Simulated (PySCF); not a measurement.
## Run report: C6H19NO6Ti2, geometry relaxation (part 2 of 4)

C6H19NO6Ti2 ([(OMe)3Ti]2NH); PBE0-D3(BJ)/def2-SVP geometry optimisation, gas phase (PySCF 2.14.0). The run did not end well. It belongs to a series of runs on one base structure; here: OMe, NH. The run did not end well; see the last part.

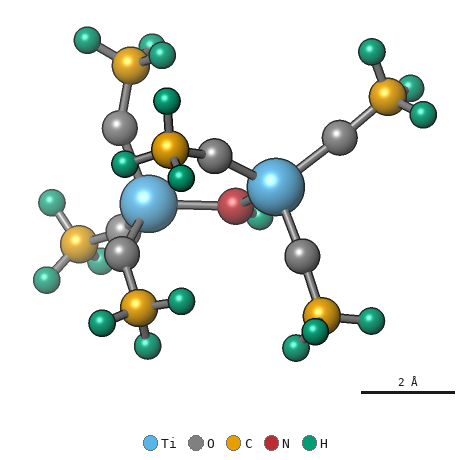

The geometry at step 19 of the log (ball-and-stick view, seen at a tilt).

**Trajectory as extended XYZ, continued**
```
34
Properties=species:S:1:pos:R:3:forces:R:3 step=12 energy=-66490.06979
Ti   -1.2651    0.8462    0.6164    0.0123  -0.0762  -0.0128
O    -0.3658    1.9508    1.6958   -0.0690   0.0757  -0.0115
C     0.3034    3.1617    1.7201    0.0527  -0.0632   0.0071
O    -2.8588    1.5375    0.2848   -0.0616   0.0074   0.0094
C    -4.0758    2.1006    0.6158    0.0540   0.0338   0.0041
O    -1.4814   -0.7466    1.4309   -0.0502   0.0261  -0.0085
C    -1.9919   -2.0014    1.1444    0.0454  -0.0198  -0.0009
N    -0.4584    0.6358   -1.0815    0.0127   0.0208   0.0341
Ti    1.1386   -0.3630   -1.0738    0.0328   0.0230   0.0607
O     0.8912   -1.9885   -1.7317    0.0167   0.0016   0.0011
C     0.5932   -3.1638   -2.3835   -0.0133   0.0142  -0.0464
O     2.4444    0.4691   -1.9602    0.0837  -0.0536  -0.0364
C     3.7940    0.6058   -2.2381   -0.1317   0.0289   0.0023
O     1.4614   -0.4710    0.6641    0.0250  -0.0048  -0.0487
C     1.6484   -1.1742    1.8433   -0.0276  -0.0191   0.0517
H     0.5188    3.4606    2.7618    0.0105   0.0028  -0.0012
H     1.2659    3.0993    1.1790    0.0031  -0.0008   0.0083
H    -0.2923    3.9705    1.2573   -0.0032   0.0126  -0.0005
H    -3.9405    3.0297    1.1985   -0.0134  -0.0046   0.0292
H    -4.6900    1.4043    1.2138   -0.0064  -0.0048   0.0229
H    -4.6482    2.3576   -0.2920   -0.0038  -0.0079  -0.0522
H    -2.1264   -2.5834    2.0744   -0.0005   0.0005  -0.0022
H    -1.3083   -2.5711    0.4860   -0.0057   0.0019  -0.0070
H    -2.9755   -1.9453    0.6408    0.0051   0.0011   0.0014
H    -0.8767    1.0305   -1.9240   -0.0033  -0.0114  -0.0201
H     1.0578   -4.0273   -1.8751   -0.0027  -0.0169   0.0180
H    -0.4979   -3.3364   -2.4183   -0.0100  -0.0084   0.0118
H     0.9654   -3.1490   -3.4244    0.0014   0.0000   0.0021
H     4.2439   -0.3548   -2.5506    0.0036  -0.0005  -0.0031
H     4.3517    0.9735   -1.3575    0.0105   0.0020   0.0039
H     3.9465    1.3289   -3.0589    0.0151   0.0123  -0.0062
H     2.5091   -0.7691    2.4024    0.0051   0.0093  -0.0018
H     0.7458   -1.0942    2.4708    0.0020   0.0101  -0.0030
H     1.8359   -2.2447    1.6425    0.0105   0.0076  -0.0055
34
Properties=species:S:1:pos:R:3:forces:R:3 step=14 energy=-66490.09546
Ti   -1.2824    0.8261    0.6156    0.0998  -0.0459  -0.0304
O    -0.3450    1.8697    1.7167   -0.0841   0.0701   0.0411
C     0.4584    2.9777    1.8932    0.0556  -0.0365  -0.0277
O    -2.8485    1.5651    0.2602   -0.0588  -0.0465  -0.0188
C    -4.0750    2.1696    0.4402    0.0437   0.0615   0.0180
O    -1.4997   -0.7802    1.3985   -0.1055   0.0130   0.0145
C    -1.9518   -2.0569    1.1191    0.0555  -0.0280  -0.0087
N    -0.4501    0.5982   -1.0620   -0.0279  -0.0418  -0.0182
Ti    1.1381   -0.4205   -1.0613   -0.0742   0.2429   0.0820
O     0.8532   -2.0357   -1.7319    0.0547  -0.0156   0.0120
C     0.4957   -3.2403   -2.2941   -0.0108   0.0221  -0.0206
O     2.3965    0.4491   -1.9681    0.1841  -0.0816  -0.0955
C     3.6757    0.7708   -2.3882   -0.2235  -0.0258   0.0631
O     1.4657   -0.4904    0.6747    0.0883  -0.0839  -0.0407
C     1.6691   -1.0517    1.9239   -0.0390  -0.0130   0.0360
H     0.5788    3.2013    2.9690    0.0164  -0.0051  -0.0021
H     1.4646    2.8125    1.4646    0.0031  -0.0031   0.0141
H     0.0319    3.8779    1.4125   -0.0058   0.0060  -0.0015
H    -3.9759    3.1128    1.0081   -0.0162  -0.0128   0.0288
H    -4.7720    1.5096    0.9865   -0.0069  -0.0039   0.0192
H    -4.5383    2.4165   -0.5313    0.0053  -0.0207  -0.0412
H    -2.0893   -2.6312    2.0537   -0.0051   0.0038  -0.0003
H    -1.2265   -2.6088    0.4904   -0.0099   0.0070  -0.0073
H    -2.9214   -2.0497    0.5863    0.0021   0.0004   0.0030
H    -0.8537    0.9811   -1.9171   -0.0009  -0.0055  -0.0158
H     0.9551   -4.0844   -1.7493    0.0050  -0.0169   0.0165
H    -0.6004   -3.3812   -2.2723   -0.0118  -0.0037  -0.0023
H     0.8254   -3.3035   -3.3473   -0.0065   0.0046   0.0013
H     4.2051   -0.1160   -2.7822    0.0166   0.0026  -0.0034
H     4.2746    1.1896   -1.5595    0.0258   0.0033  -0.0002
H     3.6371    1.5256   -3.1932    0.0232   0.0172  -0.0119
H     2.5192   -0.5660    2.4331   -0.0008   0.0120   0.0020
H     0.7640   -0.9252    2.5399   -0.0019   0.0144   0.0041
H     1.8838   -2.1328    1.8446    0.0104   0.0092  -0.0094
34
Properties=species:S:1:pos:R:3:forces:R:3 step=16 energy=-66490.11578
Ti   -1.3203    0.8069    0.5962    0.1320  -0.0659  -0.0264
O    -0.3646    1.7925    1.7321   -0.1383   0.0887   0.0554
C     0.5822    2.7389    2.0568    0.0742  -0.0263  -0.0330
O    -2.8664    1.5719    0.1998    0.0057  -0.0366  -0.0100
C    -4.0931    2.1945    0.2869    0.0097   0.0160   0.0170
O    -1.5584   -0.8143    1.3359   -0.0931   0.0153   0.0161
C    -1.8999   -2.1161    1.0198    0.0463  -0.0061   0.0013
N    -0.4338    0.5619   -1.0462    0.0049  -0.0189  -0.0558
Ti    1.1732   -0.4322   -1.0117   -0.1940   0.1773  -0.0008
O     0.8708   -2.0561   -1.6580    0.0726  -0.0119   0.0158
C     0.4231   -3.2584   -2.1575   -0.0041   0.0204   0.0259
O     2.3909    0.4232   -1.9777    0.0634  -0.0664  -0.0213
C     3.5507    0.8930   -2.5561   -0.0531  -0.0043   0.0290
O     1.4921   -0.4593    0.7248    0.1290  -0.0823   0.0267
C     1.6963   -0.8526    2.0363   -0.0540   0.0086  -0.0278
H     0.5421    2.9789    3.1353    0.0034  -0.0105   0.0001
H     1.6012    2.3736    1.8278   -0.0047   0.0067  -0.0015
H     0.4311    3.6826    1.5000   -0.0046  -0.0046  -0.0007
H    -4.0289    3.1329    0.8679   -0.0004  -0.0033   0.0011
H    -4.8406    1.5429    0.7752    0.0026   0.0005  -0.0009
H    -4.4742    2.4475   -0.7193    0.0018  -0.0026   0.0038
H    -2.0845   -2.7013    1.9393   -0.0023   0.0001  -0.0005
H    -1.0866   -2.6158    0.4600   -0.0044   0.0024  -0.0039
H    -2.8157   -2.1690    0.4015   -0.0028  -0.0017   0.0010
H    -0.8101    0.9234   -1.9235   -0.0073  -0.0094   0.0041
H     0.8440   -4.1064   -1.5867    0.0043  -0.0013   0.0000
H    -0.6790   -3.3302   -2.0989   -0.0008   0.0067  -0.0176
H     0.7191   -3.3866   -3.2146   -0.0106   0.0034  -0.0060
H     4.1272    0.0739   -3.0240    0.0064   0.0041  -0.0032
H     4.2016    1.3853   -1.8105    0.0084  -0.0015  -0.0010
H     3.3219    1.6346   -3.3429    0.0046   0.0038  -0.0015
H     2.5259   -0.2809    2.4876   -0.0003   0.0008   0.0070
H     0.7813   -0.6731    2.6243    0.0008   0.0005   0.0065
H     1.9434   -1.9274    2.0932    0.0046  -0.0015   0.0012
34
Properties=species:S:1:pos:R:3:forces:R:3 step=17 energy=-66490.12503
Ti   -1.3385    0.8050    0.5839    0.0901  -0.0272  -0.0232
O    -0.4071    1.8115    1.7234   -0.1229   0.0615   0.0456
C     0.5643    2.7393    2.0326    0.0569  -0.0280  -0.0431
O    -2.8893    1.5563    0.1744    0.0081  -0.0270  -0.0007
C    -4.1186    2.1665    0.3123    0.0137  -0.0119   0.0052
O    -1.5859   -0.8131    1.3267   -0.0499   0.0085   0.0099
C    -1.8836   -2.1208    0.9880    0.0364   0.0017   0.0112
N    -0.4327    0.5567   -1.0483    0.0267   0.0178  -0.0412
Ti    1.1881   -0.4116   -0.9877   -0.1555   0.0224  -0.0279
O     0.9052   -2.0472   -1.6132    0.0559  -0.0023   0.0150
C     0.4388   -3.2252   -2.1523   -0.0021   0.0184   0.0195
O     2.4099    0.4183   -1.9713    0.0224  -0.0180   0.0172
C     3.5699    0.8745   -2.5590   -0.0171   0.0078   0.0139
O     1.4967   -0.4378    0.7523    0.1060  -0.0147   0.0239
C     1.6870   -0.8372    2.0644   -0.0447   0.0117  -0.0417
H     0.5037    3.0293    3.0976    0.0009  -0.0091   0.0023
H     1.5757    2.3306    1.8484   -0.0031  -0.0006  -0.0034
H     0.4606    3.6604    1.4290   -0.0041  -0.0019   0.0058
H    -4.0459    3.0914    0.9135    0.0047   0.0034  -0.0072
H    -4.8457    1.4968    0.8072    0.0039   0.0026  -0.0060
H    -4.5302    2.4369   -0.6774    0.0000   0.0065   0.0164
H    -2.0922   -2.7164    1.8955   -0.0004  -0.0009   0.0000
H    -1.0372   -2.5968    0.4582   -0.0013  -0.0014  -0.0036
H    -2.7724   -2.1890    0.3330   -0.0024  -0.0034   0.0002
H    -0.7984    0.9152   -1.9315   -0.0119  -0.0129   0.0094
H     0.8299   -4.0973   -1.5966   -0.0008   0.0054  -0.0014
H    -0.6657   -3.2725   -2.1168    0.0024   0.0074  -0.0097
H     0.7517   -3.3327   -3.2069   -0.0077   0.0014  -0.0053
H     4.1400    0.0470   -3.0201   -0.0007   0.0010  -0.0013
H     4.2280    1.3709   -1.8223    0.0001  -0.0042   0.0011
H     3.3436    1.6090   -3.3534   -0.0004  -0.0018   0.0034
H     2.5121   -0.2679    2.5270    0.0000  -0.0032   0.0035
H     0.7668   -0.6593    2.6447   -0.0036  -0.0060   0.0039
H     1.9336   -1.9123    2.1178    0.0005  -0.0030   0.0084
34
Properties=species:S:1:pos:R:3:forces:R:3 step=19 energy=-66490.13511
Ti   -1.3849    0.7970    0.5373    0.0280  -0.0093  -0.0220
O    -0.5174    1.8643    1.6736   -0.0727   0.0472   0.0313
C     0.5179    2.7478    1.9069    0.0472  -0.0368  -0.0144
O    -2.9515    1.5049    0.1046   -0.0112  -0.0097   0.0119
C    -4.1753    2.0748    0.3942   -0.0005   0.0007  -0.0113
O    -1.6295   -0.8075    1.3124    0.0114  -0.0119  -0.0290
C    -1.8070   -2.1352    0.9591    0.0086   0.0078   0.0356
N    -0.4427    0.5477   -1.0769    0.0370   0.0661   0.0023
Ti    1.2042   -0.3613   -0.9450   -0.0185  -0.1811  -0.0247
O     0.9833   -2.0237   -1.5220    0.0151  -0.0084  -0.0127
C     0.4804   -3.1246   -2.1798   -0.0179  -0.0021  -0.0191
O     2.4468    0.4308   -1.9332   -0.0192   0.0776   0.0324
C     3.6374    0.8454   -2.4897    0.0128   0.0011   0.0042
O     1.4752   -0.3714    0.8055    0.0432   0.0977  -0.0093
C     1.6149   -0.8178    2.1083   -0.0272  -0.0180   0.0090
H     0.4626    3.1479    2.9356   -0.0021  -0.0004   0.0019
H     1.4978    2.2497    1.7869   -0.0020   0.0022  -0.0070
H     0.4898    3.6061    1.2102   -0.0050   0.0024   0.0075
H    -4.0637    2.9704    1.0327    0.0025   0.0040  -0.0069
H    -4.8356    1.3616    0.9210    0.0001   0.0003  -0.0051
H    -4.6870    2.3828   -0.5356   -0.0008   0.0062   0.0112
H    -2.0478   -2.7411    1.8515    0.0036  -0.0026   0.0005
H    -0.8911   -2.5527    0.5013    0.0023  -0.0046  -0.0022
H    -2.6341   -2.2646    0.2361   -0.0003  -0.0024  -0.0005
H    -0.7888    0.9019   -1.9696   -0.0190  -0.0169   0.0057
H     0.7894   -4.0589   -1.6762   -0.0104   0.0046   0.0018
H    -0.6250   -3.1039   -2.2099    0.0029  -0.0037   0.0102
H     0.8469   -3.1698   -3.2219    0.0029  -0.0004   0.0024
H     4.1935   -0.0042   -2.9273   -0.0036   0.0003  -0.0020
H     4.2904    1.3258   -1.7380   -0.0040  -0.0010   0.0014
H     3.4584    1.5797   -3.2961   -0.0031  -0.0010   0.0037
H     2.4264   -0.2721    2.6209   -0.0002  -0.0015  -0.0032
H     0.6757   -0.6548    2.6627    0.0000  -0.0056  -0.0057
H     1.8526   -1.8962    2.1336    0.0000  -0.0007   0.0021
34
Properties=species:S:1:pos:R:3:forces:R:3 step=21 energy=-66490.14640
Ti   -1.4015    0.7793    0.5054   -0.0100  -0.0016   0.0905
O    -0.5673    1.8744    1.6430   -0.0137   0.0476  -0.0315
C     0.5187    2.7093    1.8330    0.0102  -0.0183   0.0208
O    -2.9737    1.4710    0.0626   -0.0219  -0.0409   0.0161
C    -4.1914    2.0419    0.3774    0.0043   0.0240  -0.0073
O    -1.6147   -0.8149    1.3155   -0.0024   0.0040  -0.0914
C    -1.7110   -2.1681    1.0393   -0.0057   0.0002   0.0201
N    -0.4475    0.5418   -1.1027    0.0102   0.0149   0.0265
Ti    1.2010   -0.3559   -0.9467    0.0354  -0.0917  -0.0059
O     1.0002   -2.0197   -1.5370    0.0213   0.0328  -0.0265
C     0.4500   -3.0747   -2.2342   -0.0224  -0.0057   0.0152
O     2.4505    0.4802   -1.8870   -0.0402  -0.0028  -0.0065
C     3.6504    0.9200   -2.4008    0.0388   0.0158  -0.0073
O     1.4550   -0.3490    0.8088   -0.0076   0.0348  -0.0193
C     1.5621   -0.8322    2.1024   -0.0036  -0.0348   0.0307
H     0.5025    3.1371    2.8518   -0.0003  -0.0027  -0.0016
H     1.4687    2.1586    1.7071    0.0006   0.0057  -0.0107
H     0.5178    3.5507    1.1158    0.0006   0.0056   0.0006
H    -4.0649    2.9435    1.0048    0.0032  -0.0055   0.0040
H    -4.8387    1.3327    0.9248    0.0006  -0.0025   0.0001
H    -4.7261    2.3443   -0.5410    0.0025  -0.0043  -0.0053
H    -1.9402   -2.7338    1.9608    0.0062  -0.0008   0.0007
H    -0.7644   -2.5633    0.6248    0.0022   0.0032  -0.0004
H    -2.5124   -2.3864    0.3084   -0.0018   0.0047   0.0031
H    -0.7996    0.8855   -1.9968   -0.0055  -0.0059  -0.0073
H     0.7079   -4.0369   -1.7559   -0.0022  -0.0014  -0.0002
H    -0.6528   -2.9999   -2.2709    0.0017   0.0033   0.0012
H     0.8244   -3.1071   -3.2738    0.0030   0.0040   0.0046
H     4.2108    0.0943   -2.8771   -0.0037   0.0004  -0.0010
H     4.2924    1.3549   -1.6128   -0.0004   0.0005   0.0002
H     3.4859    1.6989   -3.1672   -0.0009   0.0035   0.0006
H     2.3626   -0.3028    2.6482   -0.0031   0.0032  -0.0016
H     0.6098   -0.6835    2.6379    0.0022   0.0054  -0.0046
H     1.7977   -1.9116    2.1052    0.0024   0.0052  -0.0068
34
Properties=species:S:1:pos:R:3:forces:R:3 step=23 energy=-66490.15204
Ti   -1.3945    0.7654    0.5128    0.0140   0.0223   0.0560
O    -0.5650    1.8682    1.6476    0.0014   0.0299  -0.0327
C     0.5397    2.6751    1.8515    0.0021  -0.0062   0.0060
O    -2.9679    1.4461    0.0622   -0.0159  -0.0560   0.0034
C    -4.1935    2.0302    0.3110    0.0073   0.0226  -0.0007
O    -1.5846   -0.8372    1.3040   -0.0224   0.0001  -0.0291
C    -1.6494   -2.2008    1.0882    0.0035  -0.0108  -0.0001
N    -0.4325    0.5404   -1.0909   -0.0014  -0.0258   0.0012
Ti    1.2144   -0.3654   -0.9546   -0.0225   0.1134   0.0409
O     0.9939   -2.0123   -1.5797    0.0332  -0.0156  -0.0302
C     0.3733   -3.0573   -2.2323   -0.0078  -0.0018   0.0221
O     2.4524    0.5161   -1.8681   -0.0196  -0.0679  -0.0273
C     3.6216    1.0149   -2.3971    0.0378   0.0262  -0.0088
O     1.4733   -0.3685    0.8006   -0.0012  -0.0336   0.0314
C     1.5768   -0.8588    2.0935    0.0051   0.0112  -0.0354
H     0.5437    3.0691    2.8840    0.0049  -0.0053   0.0020
H     1.4775    2.1124    1.6931    0.0003   0.0033  -0.0029
H     0.5455    3.5407    1.1633   -0.0056   0.0008   0.0028
H    -4.0867    2.9504    0.9144   -0.0021  -0.0022   0.0035
H    -4.8647    1.3407    0.8548   -0.0005  -0.0017  -0.0002
H    -4.6907    2.3047   -0.6368   -0.0004  -0.0004  -0.0013
H    -1.8442   -2.7343    2.0365    0.0037  -0.0009   0.0005
H    -0.7003   -2.5878    0.6709   -0.0037   0.0017  -0.0007
H    -2.4584   -2.4699    0.3832   -0.0030   0.0011   0.0037
H    -0.7974    0.8706   -1.9851    0.0100   0.0062  -0.0036
H     0.6077   -4.0198   -1.7425   -0.0021   0.0007  -0.0001
H    -0.7257   -2.9347   -2.2297   -0.0004   0.0025  -0.0081
H     0.7090   -3.1263   -3.2828   -0.0045  -0.0009  -0.0059
H     4.1813    0.2340   -2.9445   -0.0022   0.0000  -0.0006
H     4.2835    1.4158   -1.6075   -0.0018  -0.0034  -0.0005
H     3.4120    1.8361   -3.1065   -0.0028  -0.0006   0.0024
H     2.3710   -0.3262    2.6451    0.0004  -0.0009   0.0032
H     0.6210   -0.7168    2.6238   -0.0021  -0.0045   0.0060
H     1.8201   -1.9361    2.0907   -0.0019  -0.0037   0.0030
34
Properties=species:S:1:pos:R:3:forces:R:3 step=24 energy=-66490.15423
Ti   -1.3919    0.7594    0.5224    0.0161   0.0250  -0.0051
O    -0.5694    1.8776    1.6481    0.0033  -0.0045  -0.0253
C     0.5445    2.6719    1.8519    0.0002   0.0061  -0.0003
O    -2.9719    1.4186    0.0660   -0.0082  -0.0405   0.0022
C    -4.2038    2.0008    0.2851    0.0034   0.0115  -0.0006
O    -1.5686   -0.8506    1.2960   -0.0126  -0.0051   0.0245
C    -1.6143   -2.2184    1.1101    0.0013  -0.0062  -0.0061
N    -0.4212    0.5451   -1.0779   -0.0069  -0.0243  -0.0073
Ti    1.2293   -0.3554   -0.9524   -0.0438   0.1277   0.0388
O     0.9993   -1.9935   -1.5981    0.0321  -0.0213  -0.0187
C     0.3261   -3.0218   -2.2253    0.0053   0.0026   0.0109
O     2.4630    0.5384   -1.8605   -0.0084  -0.0708  -0.0246
C     3.6169    1.0588   -2.4023    0.0245   0.0231  -0.0028
O     1.4914   -0.3785    0.8031   -0.0026  -0.0364   0.0324
C     1.5905   -0.8897    2.0884    0.0099   0.0303  -0.0407
H     0.5734    3.0350    2.8953    0.0057  -0.0058   0.0023
H     1.4759    2.1106    1.6557    0.0004  -0.0056   0.0016
H     0.5391    3.5577    1.1897   -0.0074  -0.0004   0.0070
H    -4.1117    2.9308    0.8758   -0.0005   0.0010  -0.0007
H    -4.8804    1.3166    0.8289    0.0007  -0.0006  -0.0028
H    -4.6865    2.2566   -0.6755    0.0000   0.0037   0.0051
H    -1.7763   -2.7364    2.0731    0.0023  -0.0002   0.0009
H    -0.6689   -2.5974    0.6774   -0.0028   0.0006  -0.0022
H    -2.4356   -2.5143    0.4307   -0.0026  -0.0016   0.0034
H    -0.7916    0.8670   -1.9731    0.0147   0.0136   0.0025
H     0.5385   -3.9877   -1.7321   -0.0071   0.0011   0.0014
H    -0.7673   -2.8594   -2.1988   -0.0024   0.0004  -0.0066
H     0.6347   -3.1122   -3.2826   -0.0053   0.0005  -0.0037
H     4.1634    0.2993   -2.9914   -0.0028  -0.0008   0.0000
H     4.2986    1.4337   -1.6167   -0.0019  -0.0039  -0.0007
H     3.3871    1.9041   -3.0764   -0.0025  -0.0027   0.0021
H     2.3796   -0.3627    2.6525    0.0019  -0.0026   0.0027
H     0.6320   -0.7595    2.6171   -0.0016  -0.0069   0.0049
H     1.8382   -1.9656    2.0691   -0.0026  -0.0072   0.0055
```

Time and hardware: the PBE0-D3(BJ)/def2-SVP geometry optimisation behind this (34 atoms in its input) lasted 26 min of wall time on 2 threads of AMD EPYC 9R45, with a peak memory of 4 GiB. The host was shared with other jobs.
